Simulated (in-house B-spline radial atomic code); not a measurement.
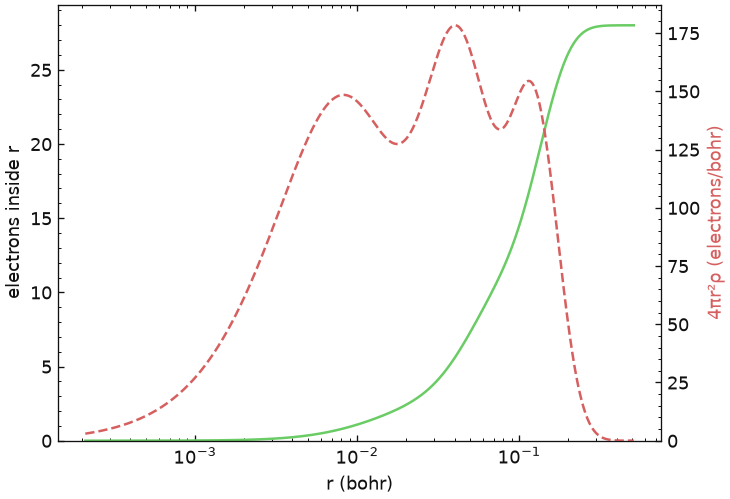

The americium ion Am⁶⁷⁺ in the configuration [Ar] 3d10. Method: Dirac-Hartree-Fock, average of configuration, Fermi nucleus, basis-set limit; computed with an in-house B-spline radial code.

The plot shows the number of electrons inside radius r (solid) and the radial density 4πr²ρ (dashed).

Describe it and give its main numbers.

Answer. The count levels off at 28 electrons. Half of them lie within 0.0969 bohr, 90 % within 0.186 bohr and 99 % within 0.266 bohr. The radial density has minima at 0.018 and 0.076 bohr, where the count stands at 2.1 and 11.1; these part the shells that the density resolves.

Cost: a run of the calculation behind this took 0.86 s (wall time) on one thread (processor not recorded).
